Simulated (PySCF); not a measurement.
# C5H6OS: NMR shifts in gas and solvents, part 2 of 2

PySCF 2.14.0. Atoms count from 0.

## Step 5: Nuclear shieldings: wB97X-D/pcSseg-2

What the job is given:

```
{"job": {"kind": "nmr", "xc": "wB97X-D", "basis": "pcSseg-2", "pop": false}, "charge": 0, "multiplicity": 1}
C     -2.511581     0.073863    -0.094943
S     -1.235481     0.914927     0.869960
C      0.197609     0.338929     0.095043
C      1.163223     0.986310    -0.611220
C      2.155041     0.015575    -0.928185
C      1.713472    -1.151536    -0.400953
O      0.535783    -0.975512     0.231950
H     -3.466563     0.352488     0.352360
H     -2.391091    -1.006556    -0.032149
H     -2.488477     0.400341    -1.134162
H      1.151547     2.031936    -0.872256
H      3.069078     0.164223    -1.480390
H      2.106509    -2.154930    -0.398108
```

With the program's defaults for keys left out, this is: GIAO wB97X-D/pcSseg-2 NMR shielding, non-relativistic, gas phase.

The log of the run:

```text
coarse grid: 11864 points
cycle   1  E = -667.4950978899  dE =  1.470e+00  |g| = 5.069e-01  |ddm| = 2.720e+00
cycle   2  E = -667.5068061921  dE = -1.171e-02  |g| = 5.154e-01  |ddm| = 6.626e-01
cycle   3  E = -667.5496007559  dE = -4.279e-02  |g| = 7.522e-02  |ddm| = 2.912e-01
cycle   4  E = -667.5504868274  dE = -8.861e-04  |g| = 3.627e-02  |ddm| = 9.720e-02
cycle   5  E = -667.5507664609  dE = -2.796e-04  |g| = 1.179e-02  |ddm| = 5.091e-02
cycle   6  E = -667.5508018073  dE = -3.535e-05  |g| = 2.561e-03  |ddm| = 2.574e-02
cycle   7  E = -667.5508034864  dE = -1.679e-06  |g| = 1.032e-03  |ddm| = 5.592e-03
final grid: 111232 points
cycle   8  E = -667.5551649141  dE = -2.408e-04  |g| = 6.140e-03  |ddm| = 7.098e-02
cycle   9  E = -667.5551680422  dE = -3.128e-06  |g| = 4.642e-03  |ddm| = 9.013e-03
cycle  10  E = -667.5551724024  dE = -4.360e-06  |g| = 7.153e-04  |ddm| = 4.469e-03
cycle  11  E = -667.5551725132  dE = -1.108e-07  |g| = 3.938e-04  |ddm| = 1.112e-03
cycle  12  E = -667.5551725473  dE = -3.410e-08  |g| = 7.320e-05  |ddm| = 4.030e-04
cycle  13  E = -667.5551725489  dE = -1.505e-09  |g| = 3.140e-05  |ddm| = 1.970e-04
cycle  14  E = -667.5551725491  dE = -2.242e-10  |g| = 1.198e-05  |ddm| = 6.098e-05
converged SCF energy = -667.5551725491

GIAO shielding tensors (ppm)
atom      isotropic    diamagn.    paramagn.     s11        s22        s33       span
  0 C      163.276     245.365     -82.089    144.862    157.834    187.132     42.269
  1 S      535.455    1057.517    -522.062    375.643    471.742    758.980    383.337
  2 C       24.080     250.331    -226.251    -49.955     40.907     81.288    131.243
  3 C       58.090     256.545    -198.455    -34.685     59.833    149.121    183.806
  4 C       65.182     255.748    -190.566    -24.833     61.842    158.537    183.370
  5 C       29.656     253.072    -223.415    -54.533     37.438    106.065    160.597
  6 O        8.074     393.961    -385.887   -122.123    -74.246    220.592    342.715
  7 H       29.875      29.583       0.292     25.538     26.428     37.657     12.119
  8 H       28.944      31.310      -2.367     23.300     28.230     35.301     12.001
  9 H       29.443      30.781      -1.338     24.467     27.926     35.936     11.470
 10 H       24.796      32.402      -7.606     22.471     23.936     27.981      5.510
 11 H       25.018      30.437      -5.419     23.164     25.890     26.000      2.837
 12 H       23.933      30.127      -6.194     21.216     24.761     25.823      4.607
```

Run time: 41 s. Hardware: 1 thread of AMD EPYC 9R45, shared host; peak memory 1.6 GiB.

This run: δ C2 162.2, C5 156.6, C3 128.2, C4 121.1, H12 7.70, H10 6.84 ppm.

## Step 6: Nuclear shieldings: B97-2/pcSseg-2

The job, as its differences from that of step 5:

```diff
@@ -1,2 +1,2 @@
-{"job": {"kind": "nmr", "xc": "wB97X-D", "basis": "pcSseg-2", "pop": false}, "charge": 0, "multiplicity": 1}
+{"job": {"kind": "nmr", "xc": "B97-2", "basis": "pcSseg-2", "pop": false}, "charge": 0, "multiplicity": 1}
 C     -2.511581     0.073863    -0.094943
```

Method: GIAO B97-2/pcSseg-2 NMR shielding, non-relativistic, gas phase.

The log of the run:

```text
coarse grid: 11864 points
cycle   1  E = -667.5236574760  dE =  1.192e+00  |g| = 5.009e-01  |ddm| = 2.767e+00
cycle   2  E = -667.4922758022  dE =  3.138e-02  |g| = 6.592e-01  |ddm| = 8.633e-01
cycle   3  E = -667.5743161806  dE = -8.204e-02  |g| = 1.040e-01  |ddm| = 4.385e-01
cycle   4  E = -667.5759769634  dE = -1.661e-03  |g| = 4.637e-02  |ddm| = 1.009e-01
cycle   5  E = -667.5763993463  dE = -4.224e-04  |g| = 1.713e-02  |ddm| = 4.765e-02
cycle   6  E = -667.5764710572  dE = -7.171e-05  |g| = 4.050e-03  |ddm| = 1.994e-02
cycle   7  E = -667.5764742633  dE = -3.206e-06  |g| = 1.672e-03  |ddm| = 4.833e-03
final grid: 111232 points
cycle   8  E = -667.5814569714  dE = -1.163e-04  |g| = 5.235e-03  |ddm| = 7.354e-02
cycle   9  E = -667.5814491985  dE =  7.773e-06  |g| = 7.834e-03  |ddm| = 9.079e-03
cycle  10  E = -667.5814622777  dE = -1.308e-05  |g| = 1.064e-03  |ddm| = 5.800e-03
cycle  11  E = -667.5814624549  dE = -1.772e-07  |g| = 5.631e-04  |ddm| = 1.344e-03
cycle  12  E = -667.5814625310  dE = -7.609e-08  |g| = 1.046e-04  |ddm| = 5.476e-04
cycle  13  E = -667.5814625326  dE = -1.592e-09  |g| = 6.320e-05  |ddm| = 1.397e-04
cycle  14  E = -667.5814625335  dE = -9.252e-10  |g| = 1.416e-05  |ddm| = 5.800e-05
converged SCF energy = -667.5814625335

GIAO shielding tensors (ppm)
atom      isotropic    diamagn.    paramagn.     s11        s22        s33       span
  0 C      161.374     245.623     -84.249    143.564    154.387    186.170     42.606
  1 S      537.107    1058.039    -520.933    375.645    484.130    751.545    375.900
  2 C       28.206     251.477    -223.272    -39.809     43.451     80.974    120.783
  3 C       61.410     257.722    -196.313    -26.433     62.177    148.485    174.919
  4 C       68.013     257.057    -189.044    -17.161     63.562    157.639    174.800
  5 C       33.341     254.285    -220.944    -45.849     39.579    106.293    152.142
  6 O        9.932     394.264    -384.331   -120.378    -69.441    219.616    339.994
  7 H       29.820      29.479       0.341     25.590     26.418     37.453     11.863
  8 H       28.884      31.496      -2.611     23.309     28.152     35.193     11.884
  9 H       29.389      30.943      -1.554     24.485     27.853     35.831     11.346
 10 H       24.871      32.415      -7.544     22.558     24.123     27.931      5.372
 11 H       25.068      30.094      -5.025     23.237     25.900     26.068      2.831
 12 H       23.936      30.187      -6.251     21.283     24.688     25.839      4.556
```

Run time: 31 s. Hardware: 1 thread of AMD EPYC 9R45, shared host; peak memory 1.4 GiB.

Key values: δ C2 157.2, C5 152.0, C3 124.0, C4 117.4, H12 7.70, H10 6.77 ppm.

## Step 7: Nuclear shieldings: WP04/pcSseg-2 in chloroform

The job, as its differences from that of step 6:

```diff
@@ -1,2 +1,2 @@
-{"job": {"kind": "nmr", "xc": "B97-2", "basis": "pcSseg-2", "pop": false}, "charge": 0, "multiplicity": 1}
+{"job": {"kind": "nmr", "xc": "WP04", "basis": "pcSseg-2", "pop": false, "solvent": "chloroform"}, "charge": 0, "multiplicity": 1}
 C     -2.511581     0.073863    -0.094943
```

Method: GIAO WP04/pcSseg-2 NMR shielding, non-relativistic, IEF-PCM chloroform.

The log of the run:

```text
coarse grid: 11864 points
cycle   1  E = -677.6456490093  dE =  1.087e+00  |g| = 8.142e-01  |ddm| = 2.685e+00
cycle   2  E = -677.4944798669  dE =  1.512e-01  |g| = 1.205e+00  |ddm| = 1.458e+00
cycle   3  E = -677.7642589298  dE = -2.698e-01  |g| = 2.452e-01  |ddm| = 7.916e-01
cycle   4  E = -677.7746043834  dE = -1.035e-02  |g| = 7.497e-02  |ddm| = 1.906e-01
cycle   5  E = -677.7756911459  dE = -1.087e-03  |g| = 3.315e-02  |ddm| = 7.419e-02
cycle   6  E = -677.7759531112  dE = -2.620e-04  |g| = 8.638e-03  |ddm| = 3.372e-02
cycle   7  E = -677.7759690190  dE = -1.591e-05  |g| = 2.846e-03  |ddm| = 8.203e-03
cycle   8  E = -677.7759706814  dE = -1.662e-06  |g| = 8.133e-04  |ddm| = 2.528e-03
final grid: 111232 points
cycle   9  E = -677.7876307231  dE = -1.638e-04  |g| = 1.016e-02  |ddm| = 7.264e-02
cycle  10  E = -677.7875992609  dE =  3.146e-05  |g| = 1.597e-02  |ddm| = 1.716e-02
cycle  11  E = -677.7876517324  dE = -5.247e-05  |g| = 2.834e-03  |ddm| = 1.052e-02
cycle  12  E = -677.7876533258  dE = -1.593e-06  |g| = 6.947e-04  |ddm| = 2.349e-03
cycle  13  E = -677.7876534241  dE = -9.834e-08  |g| = 2.569e-04  |ddm| = 7.539e-04
cycle  14  E = -677.7876534383  dE = -1.422e-08  |g| = 7.527e-05  |ddm| = 2.678e-04
cycle  15  E = -677.7876534397  dE = -1.305e-09  |g| = 1.923e-05  |ddm| = 7.654e-05
cycle  16  E = -677.7876534397  dE = -6.912e-11  |g| = 4.538e-06  |ddm| = 1.865e-05
converged SCF energy = -677.7876534397

GIAO shielding tensors (ppm)
atom      isotropic    diamagn.    paramagn.     s11        s22        s33       span
  0 C      148.257     244.435     -96.178    128.974    141.053    174.744     45.770
  1 S      473.528    1061.521    -587.994    308.246    407.722    704.615    396.368
  2 C       12.062     253.157    -241.094    -56.742     27.387     65.542    122.284
  3 C       45.650     258.000    -212.350    -45.986     44.920    138.015    184.000
  4 C       52.965     257.223    -204.258    -34.492     46.569    146.819    181.311
  5 C       17.434     254.329    -236.895    -64.066     22.080     94.289    158.355
  6 O        6.770     396.386    -389.616   -110.957    -74.832    206.098    317.056
  7 H       29.970      29.107       0.863     25.959     26.601     37.349     11.390
  8 H       29.117      31.660      -2.543     23.908     28.370     35.074     11.166
  9 H       29.547      31.048      -1.500     24.983     28.001     35.659     10.675
 10 H       25.102      32.031      -6.929     22.839     24.178     28.290      5.451
 11 H       25.282      29.557      -4.276     23.452     26.080     26.314      2.862
 12 H       24.175      29.846      -5.671     21.539     24.723     26.263      4.724
```

Run time: 35 s. Hardware: 1 thread of AMD EPYC 9R45, shared host; peak memory 1.6 GiB.

Key values: δ C2 163.0, C5 157.7, C3 129.5, C4 122.1, H12 7.69, H10 6.77 ppm.

## Step 8: Nuclear shieldings: wB97X-D/pcSseg-2 in chloroform

The job, as its differences from that of step 7:

```diff
@@ -1,2 +1,2 @@
-{"job": {"kind": "nmr", "xc": "WP04", "basis": "pcSseg-2", "pop": false, "solvent": "chloroform"}, "charge": 0, "multiplicity": 1}
+{"job": {"kind": "nmr", "xc": "wB97X-D", "basis": "pcSseg-2", "pop": false, "solvent": "chloroform"}, "charge": 0, "multiplicity": 1}
 C     -2.511581     0.073863    -0.094943
```

Level: GIAO wB97X-D/pcSseg-2 NMR shielding, non-relativistic, IEF-PCM chloroform.

The log of the run:

```text
coarse grid: 11864 points
cycle   1  E = -667.5016625805  dE =  1.464e+00  |g| = 5.016e-01  |ddm| = 2.721e+00
cycle   2  E = -667.5130692487  dE = -1.141e-02  |g| = 5.064e-01  |ddm| = 6.937e-01
cycle   3  E = -667.5545396955  dE = -4.147e-02  |g| = 6.928e-02  |ddm| = 2.882e-01
cycle   4  E = -667.5553463794  dE = -8.067e-04  |g| = 3.220e-02  |ddm| = 1.017e-01
cycle   5  E = -667.5555675101  dE = -2.211e-04  |g| = 1.059e-02  |ddm| = 5.366e-02
cycle   6  E = -667.5555964919  dE = -2.898e-05  |g| = 2.153e-03  |ddm| = 2.794e-02
cycle   7  E = -667.5555978312  dE = -1.339e-06  |g| = 9.758e-04  |ddm| = 6.509e-03
final grid: 111232 points
cycle   8  E = -667.5599102770  dE = -2.396e-04  |g| = 6.075e-03  |ddm| = 6.964e-02
cycle   9  E = -667.5599138127  dE = -3.536e-06  |g| = 4.376e-03  |ddm| = 8.539e-03
cycle  10  E = -667.5599176285  dE = -3.816e-06  |g| = 6.346e-04  |ddm| = 4.141e-03
cycle  11  E = -667.5599177281  dE = -9.962e-08  |g| = 3.137e-04  |ddm| = 9.907e-04
cycle  12  E = -667.5599177500  dE = -2.188e-08  |g| = 6.440e-05  |ddm| = 3.515e-04
cycle  13  E = -667.5599177513  dE = -1.359e-09  |g| = 2.756e-05  |ddm| = 1.592e-04
cycle  14  E = -667.5599177515  dE = -1.942e-10  |g| = 1.076e-05  |ddm| = 5.427e-05
converged SCF energy = -667.5599177515

GIAO shielding tensors (ppm)
atom      isotropic    diamagn.    paramagn.     s11        s22        s33       span
  0 C      163.514     245.492     -81.979    144.287    158.162    188.092     43.805
  1 S      540.360    1057.821    -517.461    378.908    476.002    766.171    387.263
  2 C       25.016     250.317    -225.301    -49.361     43.173     81.237    130.597
  3 C       57.507     256.519    -199.012    -35.642     58.368    149.794    185.436
  4 C       64.877     255.656    -190.779    -25.199     60.841    158.989    184.189
  5 C       28.371     253.229    -224.858    -56.103     35.145    106.070    162.173
  6 O       11.067     394.079    -383.012   -115.021    -71.551    219.772    334.793
  7 H       29.664      29.301       0.363     25.231     26.164     37.598     12.367
  8 H       28.861      31.072      -2.211     23.179     28.117     35.288     12.109
  9 H       29.318      30.524      -1.206     24.326     27.752     35.877     11.551
 10 H       24.601      32.164      -7.563     22.230     23.779     27.794      5.563
 11 H       24.803      30.341      -5.538     22.870     25.673     25.867      2.997
 12 H       23.724      29.708      -5.983     20.885     24.657     25.630      4.745
```

It took 45 s on 1 thread of AMD EPYC 9R45, shared host; peak memory 1.7 GiB.

Key values: δ C2 162.1, C5 158.7, C3 129.6, C4 122.2, H12 7.89, H10 7.01 ppm.

## Step 9: Comparing the runs: NMR shifts

Shifts (ppm) of some atoms, chosen among heavy atoms and hydrogens apart, with basis size and wall time:

| run | C2 | C5 | C3 | C4 | H10 | H11 | S1 | functions | time |
| --- | --- | --- | --- | --- | --- | --- | --- | --- | --- |
| PBE0/pcSseg-2 | 160.1 | 155.0 | 126.5 | 119.8 | 6.82 | 6.62 | -26 | 343 | 34 s |
| KT3/pcSseg-2 | 148.4 | 143.9 | 115.6 | 109.6 | 6.64 | 6.48 | 0 | 343 | 46 s |
| wB97X-D/pcSseg-2 | 162.2 | 156.6 | 128.2 | 121.1 | 6.84 | 6.62 | -25 | 343 | 41 s |
| B97-2/pcSseg-2 | 157.2 | 152.0 | 124.0 | 117.4 | 6.77 | 6.57 | -20 | 343 | 31 s |
| WP04/pcSseg-2 in chloroform | 163.0 | 157.7 | 129.5 | 122.1 | 6.77 | 6.59 | 6 | 343 | 35 s |
| wB97X-D/pcSseg-2 in chloroform | 162.1 | 158.7 | 129.6 | 122.2 | 7.01 | 6.81 | -30 | 343 | 45 s |

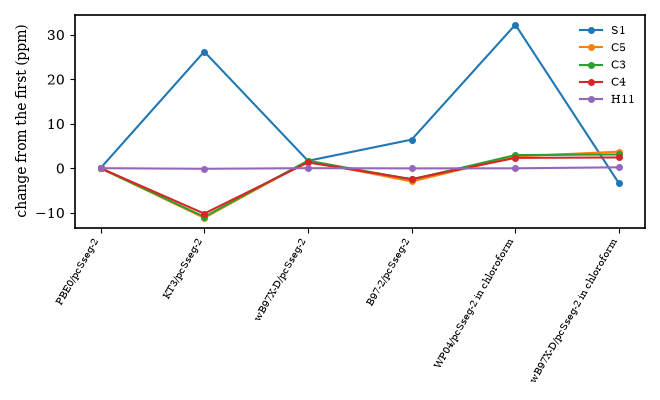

How five of the tabulated atoms move from run to run.

## Step 10: Results

This closing draws on all 2 parts.

| quantity | value |
| --- | --- |
| point group | C1 |
| rotational constants (main isotopes) | 5.76, 1.50, 1.34 GHz |
| ¹³C shifts against TMS (PBE0/pcSseg-2) | 160.1, 155.0, 126.5, 119.8, 23.4 ppm |
| ¹H shifts against TMS (PBE0/pcSseg-2, means over atoms taken as alike) | 7.72, 6.82, 6.62, 2.26 ppm |
| ³³S shifts against CS2 (PBE0/pcSseg-2) | -26 ppm |
| ¹⁷O shifts against H2O (PBE0/pcSseg-2) | 324.6 ppm |
| range of the shift of S1 (wB97X-D/pcSseg-2 runs) | -30 to -25 ppm |

**Reading.** Over 11 steps the energy fell by 0.217 eV; of the close pairs, C2–C3 changed most, 1.417 to 1.360 Å. At PBE0/pcSseg-2: The widest tensor belongs to S1: span 380 ppm, with a paramagnetic part of -518 ppm. NICS(1)zz of -25 ppm above the planar ring from C2 marks a diatropic (aromatic) ring current. At one level, wB97X-D/pcSseg-2: In ppm, S1 moves most: its shift spreads over 5 ppm, from -30 (wB97X-D/pcSseg-2 in chloroform) to -25 (wB97X-D/pcSseg-2).
